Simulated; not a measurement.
**Geometry relaxation, with input and output: BH2ClOF2 (part 2 of 2)**

BH2ClOF2; RKS B3LYP-D4/6-31G*. The input holds or restrains some coordinates. It belongs to a series of runs on one base structure; here: pulled along the bonds that form and break, towards end A.

Geometry of the input (Å):
```
B  -0.5747  0.4735  0.0066
O  1.0883  0.0700  -0.3437
F  -1.3263  0.1977  -1.0334
F  -0.6738  1.6215  0.6162
H  0.9294  -0.8270  0.5435
Cl -0.5528  -1.1770  1.4154
H  1.1100  -0.3586  -1.2048
```

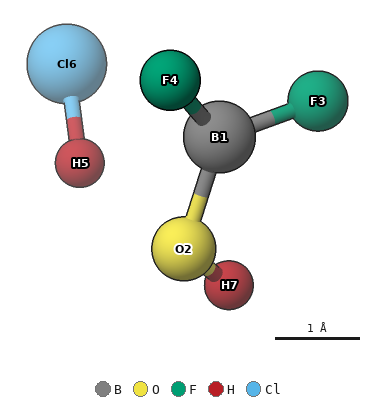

The geometry at step 5 of the log (ball-and-stick view, seen at a tilt; atoms are numbered from 1 in the order of the input).

```
  distance B 0 - Cl 5 = 3.1660 Å
  distance H 4 - O 1 = 2.2658 Å
  distance B 0 - O 1 = 1.4295 Å
  distance H 4 - Cl 5 = 1.3120 Å
824 factors; integrals over basis functions are off by at most 6.0e-4 eV
mean field -20716.65977777 eV, -761.3232045766 hartree, gradient 2.7e-5 eV, S^2 0.000000; 1 other end points of the search recorded, 0 dependent functions left out
the calculation of the forces begins
reference -20716.65996537 eV, -761.3232114710 hartree; 25, 25 occupied and 58, 58 virtual orbitals, 824 factors
Total energy: -20716.83970489 eV, -761.3298167764 hartree
Atom 0 at    -0.402226     0.750224    -0.388033 Å, force     2.055259    -0.543351    -0.404001 eV/Å
Atom 1 at     0.940919     0.293022    -0.562682 Å, force    -2.108820     0.612287     0.358568 eV/Å
Atom 2 at    -1.350486     0.432301    -1.257617 Å, force     0.061048    -0.012975     0.070959 eV/Å
Atom 3 at    -0.663731     1.546866     0.626732 Å, force     0.023927    -0.062638    -0.065490 eV/Å
Atom 4 at     0.785455    -1.081637     1.231771 Å, force    -0.455757    -0.186060     0.145428 eV/Å
Atom 5 at    -0.311266    -1.644697     1.680660 Å, force     0.459218     0.125880    -0.097501 eV/Å
Atom 6 at     1.001435    -0.295978    -1.331032 Å, force    -0.034875     0.066857    -0.007962 eV/Å
Dipole moment:     0.294335    -0.082052    -0.396277 e Å
```

Trajectory as extended XYZ (Å, eV, eV/Å), 9 frames, from step=1 to step=9:
```
7
Properties=species:S:1:pos:R:3:forces:R:3 step=1 energy=-20715.53698
B    -0.5747    0.4735    0.0066    1.7751  -1.1994   0.1136
O     1.0883    0.0700   -0.3437   -1.8604  -0.8441   2.8045
F    -1.3263    0.1977   -1.0334   -0.2466  -0.3276  -0.4284
F    -0.6738    1.6215    0.6162    0.1530   0.3793   0.4471
H     0.9294   -0.8270    0.5435    0.0158   1.7025  -1.8033
Cl   -0.5528   -1.1770    1.4154    0.1805   0.6992  -0.5807
H     1.1100   -0.3586   -1.2048   -0.0172  -0.4100  -0.5529
7
Properties=species:S:1:pos:R:3:forces:R:3 step=2 energy=-20715.38501
B    -0.5107    0.5833   -0.1153    3.3643  -0.6614  -1.2520
O     1.0583    0.1742   -0.4139   -2.8610   0.2416   1.8567
F    -1.3401    0.2015   -1.0511   -0.3521  -0.2079  -0.0639
F    -0.6788    1.6426    0.6186    0.0218   0.0113   0.3514
H     0.8395   -0.9343    0.6791   -1.6812   0.3063   0.4735
Cl   -0.4775   -1.3081    1.5000    1.7221   0.4044  -0.9753
H     1.1093   -0.3592   -1.2176   -0.2140  -0.0943  -0.3904
7
Properties=species:S:1:pos:R:3:forces:R:3 step=3 energy=-20716.11490
B    -0.4468    0.6888   -0.2376    3.8174  -0.8063  -1.1954
O     1.0286    0.2866   -0.4923   -3.2241   0.7142   0.9272
F    -1.3479    0.1962   -1.0508   -0.3236  -0.0058  -0.0331
F    -0.6799    1.6404    0.6255    0.0568  -0.0979  -0.0044
H     0.7591   -1.0493    0.8145   -1.9592  -0.3472   1.2323
Cl   -0.4176   -1.4045    1.5611    1.9573   0.2284  -0.9622
H     1.1046   -0.3582   -1.2207   -0.3246   0.3146   0.0355
7
Properties=species:S:1:pos:R:3:forces:R:3 step=4 energy=-20716.70457
B    -0.3779    0.7949   -0.3719    1.8169  -1.3335   0.2467
O     0.9875    0.3971   -0.5762   -2.0287   0.8950   0.5479
F    -1.3497    0.1941   -1.0512    0.1791   0.4396  -0.0863
F    -0.6650    1.6288    0.6164    0.2516  -0.0234  -0.6977
H     0.6825   -1.1643    0.9487   -0.1656   0.0421   0.2008
Cl   -0.3618   -1.5179    1.6388    0.1837  -0.1790   0.0323
H     1.0844   -0.3327   -1.2048   -0.2370   0.1591  -0.2436
7
Properties=species:S:1:pos:R:3:forces:R:3 step=5 energy=-20716.69765
B    -0.3824    0.7145   -0.3097    1.6118   0.9167  -1.6979
O     0.9840    0.4179   -0.5923   -1.9588  -0.3178   0.8100
F    -1.3511    0.2805   -1.1185    0.2585  -0.3496   0.5248
F    -0.6521    1.7060    0.5238    0.1558  -0.6017   0.2000
H     0.6497   -1.1591    1.0186   -0.4413  -0.2553   0.4517
Cl   -0.3235   -1.6771    1.7443    0.5465   0.2675  -0.4188
H     1.0756   -0.2826   -1.2664   -0.1725   0.3402   0.1302
7
Properties=species:S:1:pos:R:3:forces:R:3 step=6 energy=-20716.70514 accepted=F
B    -0.3767    0.7899   -0.4128    1.1575  -0.7261   0.8703
O     0.9782    0.3388   -0.5662   -2.5268   1.4436   0.7516
F    -1.3873    0.2898   -1.1417    0.8834   0.5052   0.2181
F    -0.6584    1.6351    0.5971    0.4303  -0.6657  -1.2172
H     0.7827   -1.1645    1.1593   -1.2901  -0.4277   0.5415
Cl   -0.3784   -1.6279    1.6692    1.2940   0.3904  -0.4782
H     1.0400   -0.2611   -1.3050    0.0519  -0.5197  -0.6861
7
Properties=species:S:1:pos:R:3:forces:R:3 step=7 energy=-20716.79177
B    -0.3802    0.7539   -0.3729    1.5189  -0.0538  -0.0047
O     0.9841    0.3619   -0.5675   -2.3383   0.5849   0.4993
F    -1.3648    0.2900   -1.1458    0.5271   0.1555   0.2721
F    -0.6586    1.6399    0.5874    0.2893  -0.6516  -0.6935
H     0.7168   -1.1629    1.0842   -0.7205  -0.2501   0.4528
Cl   -0.3536   -1.6228    1.7200    0.7637   0.2311  -0.4001
H     1.0564   -0.2599   -1.3056   -0.0403  -0.0159  -0.1258
7
Properties=species:S:1:pos:R:3:forces:R:3 step=8 energy=-20716.82686
B    -0.3940    0.7547   -0.3801    1.6839  -0.3050  -0.2863
O     0.9584    0.3284   -0.5585   -2.1654   0.5720   0.4108
F    -1.3607    0.3660   -1.2105    0.3544   0.0637   0.2377
F    -0.6672    1.6020    0.6012    0.1596  -0.3392  -0.3504
H     0.7655   -1.1456    1.1528   -0.5740  -0.1834   0.2807
Cl   -0.3302   -1.6264    1.7054    0.5895   0.1529  -0.2293
H     1.0282   -0.2790   -1.3104   -0.0480   0.0391  -0.0632
7
Properties=species:S:1:pos:R:3:forces:R:3 step=9 energy=-20716.83952
B    -0.4022    0.7502   -0.3880    2.0553  -0.5434  -0.4040
O     0.9409    0.2930   -0.5627   -2.1088   0.6123   0.3586
F    -1.3505    0.4323   -1.2576    0.0610  -0.0130   0.0710
F    -0.6637    1.5469    0.6267    0.0239  -0.0626  -0.0655
H     0.7855   -1.0816    1.2318   -0.4558  -0.1861   0.1454
Cl   -0.3113   -1.6447    1.6807    0.4592   0.1259  -0.0975
H     1.0014   -0.2960   -1.3310   -0.0349   0.0669  -0.0080
```

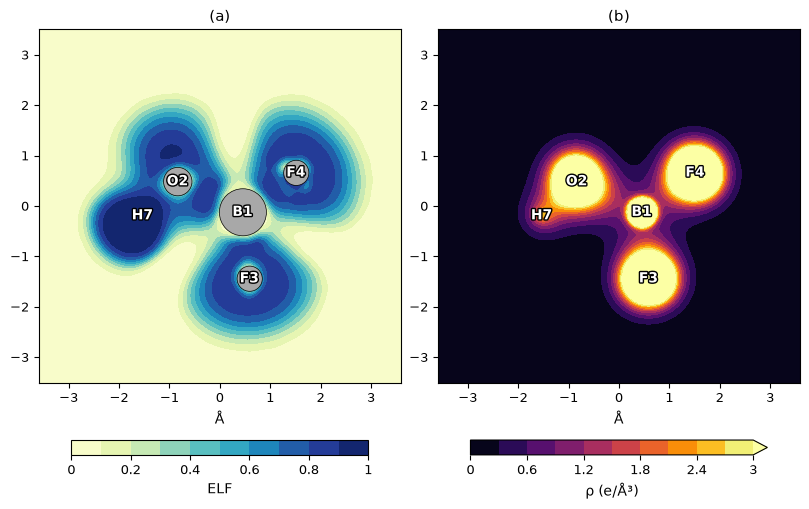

(a) electron localisation function; (b) total electron density on the plane of atoms F3, B1 and F4. Grey discs, where drawn, cover atomic cores. Atoms in the plane: B, O, F and H. B–F (1.32 Å): ρ is about 2.2 e/Å³ halfway; the ELF peaks at about 0.85 between the atoms, which marks a shared but strongly polarised pair.

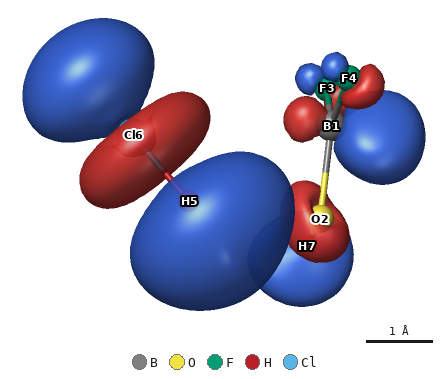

One frontier orbital at ±0.1 Å⁻³ᐟ² (blue and red are the two phases), seen at a tilt. The LUMO, at 0.33 eV. By Hirshfeld shares it lies mainly on Cl6 (40 %) and H5 (35 %).

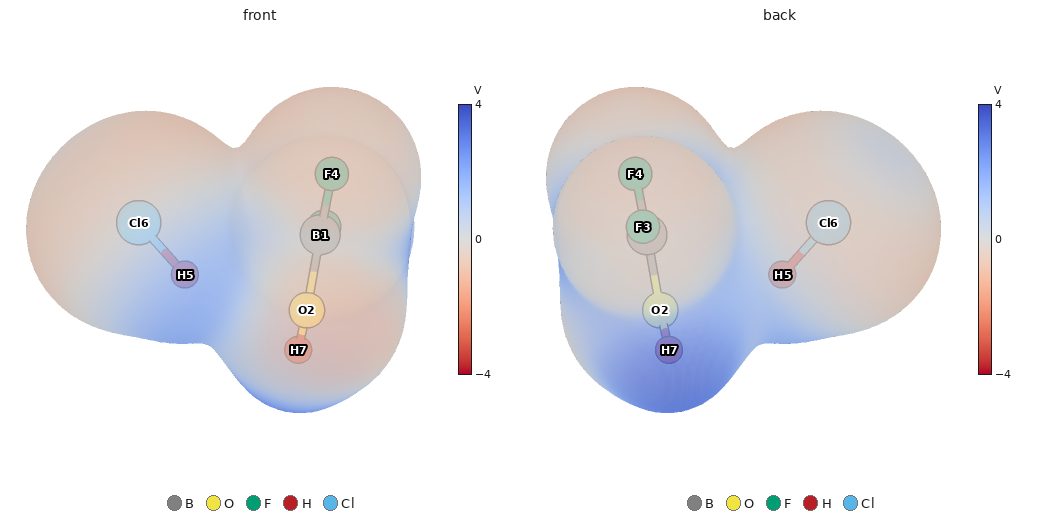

The electrostatic potential painted on the density surface at 0.002 e/bohr³, seen at a tilt and from behind; the colour scale runs from red (negative) to blue (positive).

Summary:

```json
{"quantity": "outcome", "value": "converged under the restraints of the input"}
{"quantity": "total energy", "value": "−20716.8397 eV"}
{"quantity": "mean-field energy", "value": "−20716.6600 eV"}
{"quantity": "largest force (length of the vector) at the end, held atoms and coordinates included", "value": "2.225 eV/Å"}
{"quantity": "hardware", "value": "2 threads of AMD EPYC (Zen 3), 16 GiB of memory available, shared host"}
{"quantity": "wall time", "value": "14 s (CPU time 26 s)"}
{"quantity": "peak memory", "value": "0.18 GiB"}
```
